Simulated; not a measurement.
**AgH: geometry relaxation**

The run: geometry relaxation of AgH, SMILES [AgH]. Method and program: HF/3-21G, RHF.

Figures and captions count atoms from 1; the log counts them from 0 in places.

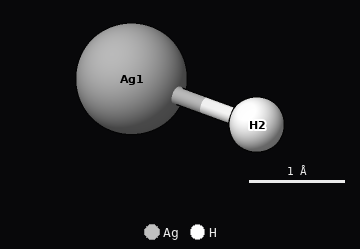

Fig. 1: The input geometry (ball-and-stick view, seen at an oblique angle; atoms are numbered from 1 in the order of the input). Sticks mark near contacts.

Input file
```yaml
crystal:
  periodic: [false, false, false]
  atoms:
    - {symbol: Ag, position_ang: [0.000000, 0.000000, 0.000000]}
    - {symbol: H, position_ang: [0.000000, 0.000000, 1.618100]}
basis:
  gaussian:
    orbitals: 3-21G.json
hamiltonian:
  xc: hf
relax:
  f_tol: 0.002
output:
  orbitals: {seedname: orbitals}
```

Hardware: 1 thread of Arm Neoverse V1, 24 GiB of memory available, shared host.

Command:
```bash
dft run job.yaml --threads 1 --pin off --max-ram 3480MiB --events-out events.jsonl --progress --plain --runs-dir runs
```

Log
```
The last accepted step is kept in runs//last_step.txt (removed where the run ends without a failure and the disk answers)
Functional definition: HF
  name "HF"
  exchange = exact_x
  correlation = 0
547 factors; integrals over basis functions are off by at most 4.2e-4 eV
mean field evaluation 1: about -140799.2821 eV, gradient 3.0e1 eV
mean field evaluation 2: about -140799.2826 eV, gradient 3.0e1 eV
mean field evaluation 4: about -140800.8801 eV, gradient 1.4e0 eV
mean field evaluation 8: about -140800.9069 eV, gradient 1.5e-4 eV
mean field -140800.90700516 eV, -5174.3378941572 hartree, gradient 5.7e-6 eV, S^2 0.000000; 0 other end points of the search recorded, 0 dependent functions left out
the calculation of the forces begins
reference -140800.90700516 eV, -5174.3378941572 hartree; 24, 24 occupied and 17, 17 virtual orbitals, 547 factors
relax step   1: F+E_penalty+E_count = -140800.90700516 eV  Δ(F+E_penalty+E_count) = +0.000e0 eV  max|allowed force component| = 1.694e0 eV/Å  Δτ_max = 0.0000 Å  (30 SCF iters, accepted)
these checks for a lower state are left out or cut short: starts, cluster_reference, orbital_swaps, neighbouring_geometries, increment
547 factors; integrals over basis functions are off by at most 5.0e-4 eV
mean field evaluation 16: about -140801.0253 eV, gradient 1.4e-2 eV
mean field -140801.02528409 eV, -5174.3422408276 hartree, gradient 2.6e-5 eV, S^2 0.000000; 0 other end points of the search recorded, 0 dependent functions left out
the calculation of the forces begins
reference -140801.02528409 eV, -5174.3422408276 hartree; 24, 24 occupied and 17, 17 virtual orbitals, 547 factors
relax step   2: F+E_penalty+E_count = -140801.02528409 eV  Δ(F+E_penalty+E_count) = -1.183e-1 eV  max|allowed force component| = 3.252e-1 eV/Å  Δτ_max = 0.0619 Å  (29 SCF iters, accepted)
these checks for a lower state are left out or cut short: starts, cluster_reference, orbital_swaps, neighbouring_geometries, increment
547 factors; integrals over basis functions are off by at most 5.2e-4 eV
mean field -140801.03168327 eV, -5174.3424759932 hartree, gradient 7.3e-6 eV, S^2 0.000000; 0 other end points of the search recorded, 0 dependent functions left out
the calculation of the forces begins
reference -140801.03168327 eV, -5174.3424759932 hartree; 24, 24 occupied and 17, 17 virtual orbitals, 547 factors
relax step   3: F+E_penalty+E_count = -140801.03168327 eV  Δ(F+E_penalty+E_count) = -6.399e-3 eV  max|allowed force component| = 1.273e-2 eV/Å  Δτ_max = 0.0194 Å  (24 SCF iters, accepted)
these checks for a lower state are left out or cut short: starts, cluster_reference, orbital_swaps, neighbouring_geometries, increment
547 factors; integrals over basis functions are off by at most 5.2e-4 eV
mean field -140801.03169410 eV, -5174.3424763910 hartree, gradient 2.4e-5 eV, S^2 0.000000; 0 other end points of the search recorded, 0 dependent functions left out
the calculation of the forces begins
reference -140801.03169410 eV, -5174.3424763910 hartree; 24, 24 occupied and 17, 17 virtual orbitals, 547 factors
relax step   4: F+E_penalty+E_count = -140801.03169410 eV  Δ(F+E_penalty+E_count) = -1.083e-5 eV  max|allowed force component| = 2.208e-4 eV/Å  Δτ_max = 0.0009 Å  (24 SCF iters, accepted)
547 factors; integrals over basis functions are off by at most 5.2e-4 eV
mean field evaluation 32: about -140801.0307 eV, gradient 1.5e-2 eV
```

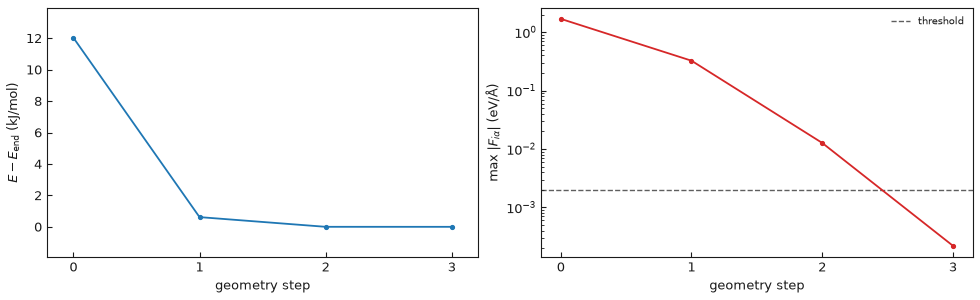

Fig. 2: Progress of the relaxation, step by step (the first geometry is step 0 here and step 1 in the log).

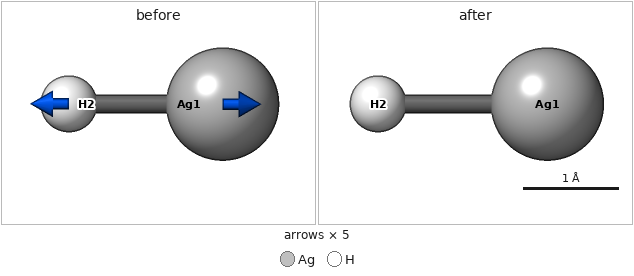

Fig. 3: Before (left) and after (right) the relaxation, at one scale (ball-and-stick view, seen at a tilt). The blue arrows give the displacements, magnified 5 times. The energy falls by 12.0 kJ/mol in 3 geometry steps. The largest force component goes from 1.7 to 0.00022 eV/Å. The largest moves after the best rigid fit, 0.082 Å, are those of Ag1 and H2. Largest moves by element: Ag 0.082 Å, H 0.082 Å. Among the contacts that change: Ag1–H2 1.618 → 1.782 Å. (Atoms are counted from 1 in the order of the input.)

```
mean field -140801.03169410 eV, -5174.3424763910 hartree, gradient 2.4e-5 eV, S^2 0.000000; 1 other end points of the search recorded, 0 dependent functions left out
the calculation of the forces begins
reference -140801.03169410 eV, -5174.3424763910 hartree; 24, 24 occupied and 17, 17 virtual orbitals, 547 factors
Total energy: -140801.03169410 eV, -5174.3424763910 hartree
Atom 0 at     0.000000    -0.000000    -0.082101 Å, force     0.000000    -0.000000     0.000221 eV/Å
Atom 1 at    -0.000000     0.000000     1.700201 Å, force     0.000000     0.000000    -0.000221 eV/Å
Dipole moment:    -0.000000    -0.000000    -1.128257 e Å
```

Trajectory as extended XYZ (Å, eV, eV/Å), 4 frames, from step=1 to step=4
```
2
Properties=species:S:1:pos:R:3:forces:R:3 step=1 energy=-140800.90700
Ag    0.0000    0.0000    0.0000    0.0000   0.0000  -1.6936
H     0.0000    0.0000    1.6181    0.0000   0.0000   1.6936
2
Properties=species:S:1:pos:R:3:forces:R:3 step=2 energy=-140801.02528
Ag    0.0000    0.0000   -0.0619    0.0000   0.0000  -0.3252
H     0.0000    0.0000    1.6800    0.0000   0.0000   0.3252
2
Properties=species:S:1:pos:R:3:forces:R:3 step=3 energy=-140801.03168
Ag    0.0000    0.0000   -0.0812    0.0000   0.0000  -0.0127
H     0.0000    0.0000    1.6993    0.0000   0.0000   0.0127
2
Properties=species:S:1:pos:R:3:forces:R:3 step=4 energy=-140801.03169
Ag    0.0000    0.0000   -0.0821    0.0000   0.0000   0.0002
H     0.0000    0.0000    1.7002    0.0000   0.0000  -0.0002
```

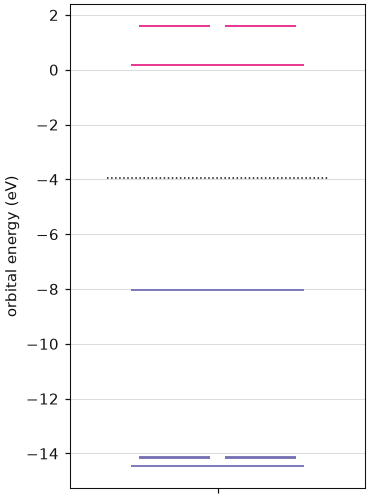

Fig. 4: Orbital energies near the frontier; the dotted line parts filled from empty levels, and levels within 0.02 eV of each other stand side by side. Highest filled −8.05 eV, lowest empty 0.16 eV, 8.21 eV apart.

Key numbers

| quantity | value |
| --- | --- |
| outcome | converged |
| total energy | −5174.342476 hartree |
| basis functions | 41 |
| largest force | 0.000 eV/Å |
| SCF solution under orbital rotations | stable |
| HOMO | −8.05 eV |
| LUMO | 0.16 eV |
| dipole moment | 5.42 D |
| wall time | 3.3 s |
| peak memory | 0.092 GiB |
